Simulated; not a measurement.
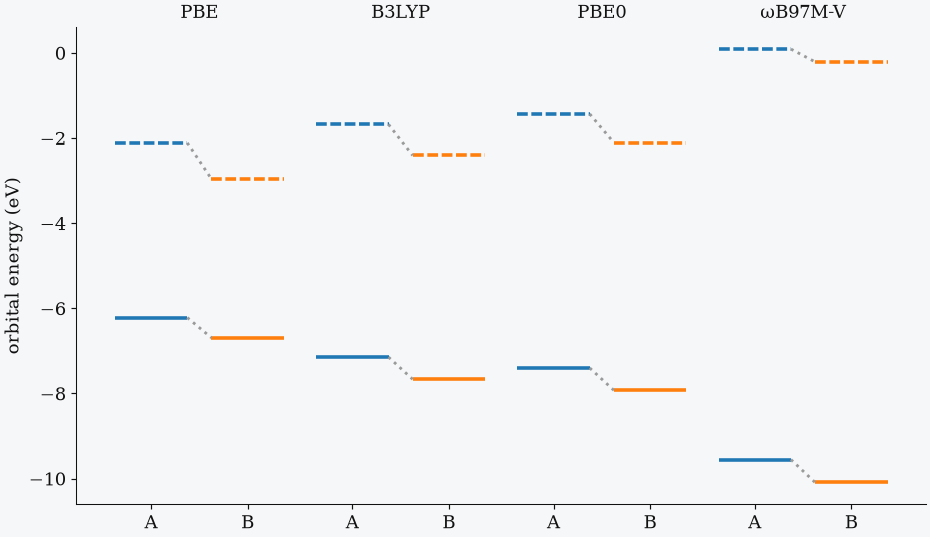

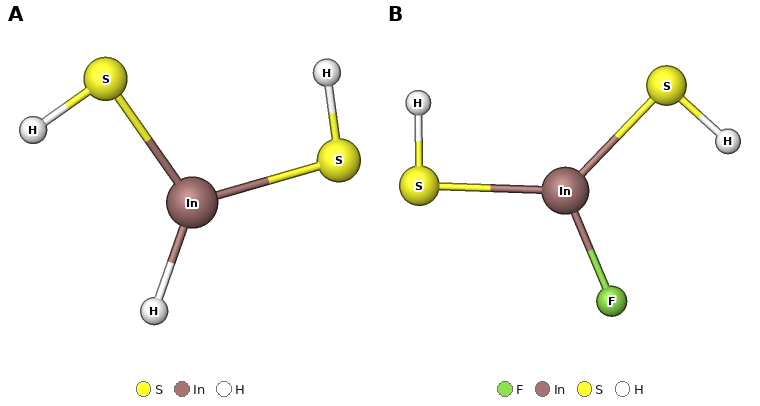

One change: A, InH₃S₂ (SMILES [SH][InH][SH]), becomes B, InH₂S₂F (SMILES [F][In]([SH])[SH]). H on In is replaced by F. HOMO (solid) and LUMO (dashed) computed in def2-TZVPP at PBE0-D4/def2-TZVP geometries, both minima by their frequencies, gas phase. Empty levels above zero depend strongly on the basis.

What does the change do to HOMO and LUMO?

Answer. PBE: the HOMO falls by 0.47 eV, the LUMO falls by 0.85 eV, and the separation goes from 4.11 to 3.73 eV. B3LYP: the HOMO falls by 0.52 eV, the LUMO falls by 0.73 eV, and the separation goes from 5.47 to 5.26 eV. PBE0: the HOMO falls by 0.52 eV, the LUMO falls by 0.67 eV, and the separation goes from 5.97 to 5.82 eV. ωB97M-V: the HOMO falls by 0.54 eV, the LUMO falls by 0.30 eV, and the separation goes from 9.64 to 9.88 eV.

Do the functionals agree on the effect?

Answer. They agree on the direction for both levels; the HOMO shift lies between −0.54 and −0.47 eV and the LUMO shift between −0.85 and −0.30 eV, while the separations themselves differ by up to 6.2 eV between functionals.

Caveats: core potentials past krypton; spin-orbit coupling is left out, and with In it can shift these values.
